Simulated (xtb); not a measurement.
## Run report: C$_{2}$H$_{8}$BrNO$_{2}$Si, frequency calculation (part 1 of 2)

System: C$_{2}$H$_{8}$BrNO$_{2}$Si, SMILES CN(C)[Si](O)(O)Br.
Method: GFN2-xTB (xtb 6.7.1 later snapshot).

The geometry was optimised with GFN2-xTB.

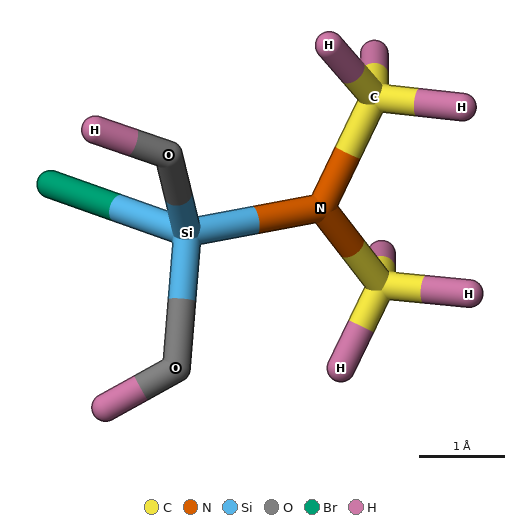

*The input geometry (stick view, seen at a tilt).*

Bond lengths as drawn: Br–Si 2.24 Å, C–H 1.09 to 1.10 Å, C–N 1.44 Å, H–O 0.95 Å, N–Si 1.70 Å and O–Si 1.62 Å.

### Input (mol.xyz)
```
15

C      0.46423100     0.57527200     1.57954100
N      0.28787700    -0.16734600     0.35637900
C      1.37548700    -1.07134900     0.07597900
Si    -0.87644700     0.24745600    -0.80362800
O     -1.12553000    -1.06573800    -1.71041600
O     -2.16225300     0.80775800    -0.00258300
Br    -0.24867000     1.87382700    -2.20626300
H      0.60548100    -0.11800300     2.41255200
H      1.34098200     1.23079800     1.52205600
H     -0.41759400     1.17831300     1.77287500
H      1.14918200    -1.65291400    -0.81238400
H      1.51120100    -1.75450000     0.91821800
H      2.31314500    -0.52590400    -0.08211500
H     -1.45078300    -1.02465000    -2.60555500
H     -2.78811000     1.41648100    -0.38525500
```

### File detailed.inp
```
$chrg 0
$spin 0
$end
```

Hardware: 1 thread of Arm Neoverse V2, 24 GiB of memory available, shared host.

Launched with:
```bash
xtb mol.xyz -I detailed.inp --ptb --raman --hess -P 1 > out.txt 2> xtb.err
```

### What the program printed
```
* xtb version 6.7.1
   ID    Z sym.   atoms
    1    6 C      1, 3
    2    7 N      2
    3   14 Si     4
    4    8 O      5, 6
    5   35 Br     7
    6    1 H      8-15

           -------------------------------------------------
          |                Calculation Setup                |
           -------------------------------------------------

          program call               : xtb mol.xyz -I detailed.inp --ptb --raman --hess -P 1
          coordinate file            : mol.xyz
          omp threads                :                     1

           -------------------------------------------------
          |                 G F N 2 - x T B                 |
           -------------------------------------------------

      * Hamiltonian:
        H0-scaling (s, p, d)           1.850000    2.230000    2.230000
        zeta-weighting                 0.500000
      * Dispersion:
        s8                             2.700000
        a1                             0.520000
        a2                             5.000000
        s9                             5.000000
      * Repulsion:
        kExp                           1.500000    1.000000
        rExp                           1.000000
      * Coulomb:
        alpha                          2.000000
        third order                    shell-resolved
        anisotropic                    true
        a3                             3.000000
        a5                             4.000000
        cn-shift                       1.200000
        cn-exp                         4.000000
        max-rad                        5.000000

          ...................................................
          :                      SETUP                      :
          :.................................................:
          :  # basis functions                  48          :
          :  # atomic orbitals                  46          :
          :  # shells                           24          :
          :  # electrons                        44          :
          :  max. iterations                   250          :
          :  Hamiltonian                  GFN2-xTB          :
          :  restarted?                      false          :
          :  GBSA solvation                  false          :
          :  PC potential                    false          :
          :  electronic temp.          300.0000000     K    :
          :  accuracy                    1.0000000          :
          :  -> integral cutoff          0.2500000E+02      :
          :  -> integral neglect         0.1000000E-07      :
          :  -> SCF convergence          0.1000000E-05 Eh   :
          :  -> wf. convergence          0.1000000E-03 e    :
          :  Broyden damping             0.4000000          :
          :  net charge                          0          :
          :  unpaired electrons                  0          :
          ...................................................

 iter      E             dE          RMSdq      gap      omega  full diag
   1    -25.5369334 -0.255369E+02  0.522E+00    6.86       0.0  T
   2    -25.5927260 -0.557926E-01  0.320E+00    6.64       1.0  T
   3    -25.5949172 -0.219119E-02  0.172E+00    6.85       1.0  T
   4    -25.5939095  0.100769E-02  0.147E+00    6.10       1.0  T
   5    -25.6072485 -0.133390E-01  0.774E-01    6.40       1.0  T
   6    -25.6080803 -0.831805E-03  0.378E-01    6.37       1.0  T
   7    -25.6084250 -0.344728E-03  0.170E-01    6.31       1.0  T
   8    -25.6085455 -0.120453E-03  0.651E-02    6.31       1.0  T
   9    -25.6085534 -0.795278E-05  0.189E-02    6.30       1.4  T
  10    -25.6085544 -0.961308E-06  0.869E-03    6.30       3.0  T
  11    -25.6085545 -0.104823E-06  0.467E-03    6.30       5.5  T
  12    -25.6085546 -0.552226E-07  0.166E-03    6.30      15.6  T
  13    -25.6085546 -0.545367E-08  0.641E-04    6.30      40.3  T
  14    -25.6085546  0.207705E-08  0.553E-04    6.30      46.7  T

   *** convergence criteria satisfied after 14 iterations ***

         #    Occupation            Energy/Eh            Energy/eV
      -------------------------------------------------------------
         1        2.0000           -0.8475333             -23.0626
       ...           ...                  ...                  ...
        16        2.0000           -0.4804423             -13.0735
        17        2.0000           -0.4637624             -12.6196
        18        2.0000           -0.4636048             -12.6153
        19        2.0000           -0.4444515             -12.0941
        20        2.0000           -0.4182168             -11.3803
        21        2.0000           -0.4164839             -11.3331
        22        2.0000           -0.3715723             -10.1110 (HOMO)
        23                         -0.1401012              -3.8123 (LUMO)
        24                         -0.1178102              -3.2058
        25                         -0.1095598              -2.9813
        26                         -0.0751489              -2.0449
        27                          0.0330436               0.8992
       ...                                ...                  ...
        46                          0.9448270              25.7101
      -------------------------------------------------------------
                  HL-Gap            0.2314711 Eh            6.2986 eV
             Fermi-level           -0.2558368 Eh           -6.9617 eV

 SCC (total)                   0 d,  0 h,  0 min,  0.009 sec
 SCC setup                      ...        0 min,  0.000 sec (  1.063%)
 Dispersion                     ...        0 min,  0.000 sec (  0.758%)
 classical contributions        ...        0 min,  0.000 sec (  0.123%)
 integral evaluation            ...        0 min,  0.001 sec ( 12.445%)
 iterations                     ...        0 min,  0.005 sec ( 58.918%)
 molecular gradient             ...        0 min,  0.002 sec ( 25.732%)
 printout                       ...        0 min,  0.000 sec (  0.829%)

         :::::::::::::::::::::::::::::::::::::::::::::::::::::
         ::                     SUMMARY                     ::
         :::::::::::::::::::::::::::::::::::::::::::::::::::::
         :: total energy             -25.392863082557 Eh    ::
         :: gradient norm              0.000127389194 Eh/a0 ::
         :: HOMO-LUMO gap              6.298649595275 eV    ::
         ::.................................................::
         :: SCC energy               -25.608506106594 Eh    ::
         :: -> isotropic ES            0.081213715048 Eh    ::
         :: -> anisotropic ES         -0.002936566720 Eh    ::
         :: -> anisotropic XC         -0.015421338546 Eh    ::
         :: -> dispersion             -0.011915167503 Eh    ::
         :: repulsion energy           0.215643024037 Eh    ::
         :: add. restraining           0.000000000000 Eh    ::
         :: total charge               0.000000000000 e     ::
         :::::::::::::::::::::::::::::::::::::::::::::::::::::

           -------------------------------------------------
          |                Numerical Hessian                |
           -------------------------------------------------
step length          :   0.00500
SCC accuracy         :   0.30000
Hessian scale factor :   1.00000
frozen atoms in %    :   0.00000    0
RMS gradient         :   0.00013
estimated CPU  time      0.01 min
Hessian matrix computed using GFN2-xTB.

           -------------------------------------------------
          |                      P T B                      |
           -------------------------------------------------

                              @@@ @

Calculating vibrational intensities using PTB ...
estimated CPU  time      0.11 min
... done.

writing file <hessian>, containing the non-mass-weighted Hessian matrix in atomic units (Eₕ/Bohr²).

 projected vibrational frequencies (cm⁻¹)
eigval :       -0.00    -0.00    -0.00     0.00     0.00     0.00
eigval :      -96.89    36.07    80.12   145.00   174.51   185.58
eigval :      196.80   198.07   224.66   258.98   261.94   345.50
eigval :      367.05   414.68   703.54   764.97   806.17   882.88
eigval :      975.65  1061.65  1064.35  1095.79  1128.68  1216.26
eigval :     1342.55  1419.35  1428.31  1476.81  1485.42  1494.80
eigval :     1506.79  2907.78  2908.20  2956.90  2960.07  3054.46
eigval :     3054.76  3664.05  3670.19
           -------------------------------------------------
          |                Property Printout                |
           -------------------------------------------------

    * Orbital Energies and Occupations

         #    Occupation            Energy/Eh            Energy/eV
      -------------------------------------------------------------
         1        2.0000           -0.8475336             -23.0626
       ...           ...                  ...                  ...
        10        2.0000           -0.5347166             -14.5504
        11        2.0000           -0.5220502             -14.2057
        12        2.0000           -0.5210698             -14.1790
        13        2.0000           -0.5113437             -13.9144
        14        2.0000           -0.5037726             -13.7083
        15        2.0000           -0.4859670             -13.2238
        16        2.0000           -0.4804424             -13.0735
        17        2.0000           -0.4637625             -12.6196
        18        2.0000           -0.4636042             -12.6153
        19        2.0000           -0.4444511             -12.0941
        20        2.0000           -0.4182182             -11.3803
        21        2.0000           -0.4164854             -11.3331
        22        2.0000           -0.3715738             -10.1110 (HOMO)
        23                         -0.1400967              -3.8122 (LUMO)
        24                         -0.1178048              -3.2056
        25                         -0.1095535              -2.9811
        26                         -0.0751478              -2.0449
        27                          0.0330442               0.8992
        28                          0.0466699               1.2700
        29                          0.0477654               1.2998
        30                          0.0537140               1.4616
        31                          0.0826018               2.2477
        32                          0.1142910               3.1100
        33                          0.1213055               3.3009
       ...                                ...                  ...
        46                          0.9448298              25.7101
      -------------------------------------------------------------
                  HL-Gap            0.2314771 Eh            6.2988 eV
             Fermi-level           -0.2558352 Eh           -6.9616 eV

     #   Z          covCN         q      C6AA      α(0)
     1   6          3.741    -0.027    21.133     6.559
     2   7          2.637    -0.235    26.152     7.595
     3   6          3.741    -0.027    21.133     6.559
     4  14          3.285     0.656   117.964    22.164
     5   8          1.576    -0.479    22.503     6.401
     6   8          1.576    -0.480    22.507     6.402
     7  35          0.828    -0.253   191.836    22.331
     8   1          0.924     0.035     2.511     2.478
     9   1          0.924     0.029     2.608     2.525
    10   1          0.925     0.042     2.417     2.431
    11   1          0.925     0.043     2.415     2.430
    12   1          0.924     0.035     2.511     2.478
    13   1          0.924     0.029     2.608     2.525
    14   1          0.809     0.315     0.675     1.291
    15   1          0.809     0.316     0.675     1.290

 Mol. C6AA /au·bohr⁶  :       3496.155306
 Mol. C8AA /au·bohr⁸  :     124840.639739
 Mol. α(0) /au        :         95.459649

Wiberg/Mayer (AO) data.
largest (>0.10) Wiberg bond orders for each atom

 ---------------------------------------------------------------------------
     #   Z sym  total        # sym  WBO       # sym  WBO       # sym  WBO
 ---------------------------------------------------------------------------
     1   6      3.980 --     2      1.033    10      0.991     9      0.979
                             8      0.978
     2   7      3.338 --     4      1.096     1      1.033     3      1.033
     3   6      3.980 --     2      1.033    11      0.991    13      0.979
                            12      0.978
     4  14      4.311 --     5      1.139     6      1.139     2      1.096
                             7      0.929
     5   8      2.168 --     4      1.139    14      0.882
     6   8      2.168 --     4      1.139    15      0.882
     7  35      1.094 --     4      0.929
     8   1      0.999 --     1      0.978
     9   1      0.999 --     1      0.979
    10   1      0.998 --     1      0.991
    11   1      0.998 --     3      0.991
    12   1      0.999 --     3      0.978
    13   1      0.999 --     3      0.979
    14   1      0.900 --     5      0.882
    15   1      0.900 --     6      0.882
 ---------------------------------------------------------------------------

Topologies differ in total number of bonds
Writing topology from bond orders to xtbtopo.mol
```

The xtb run behind this (15 atoms in its input) took 7.1 s on one thread of Arm Neoverse V2. The machine was shared with other jobs.
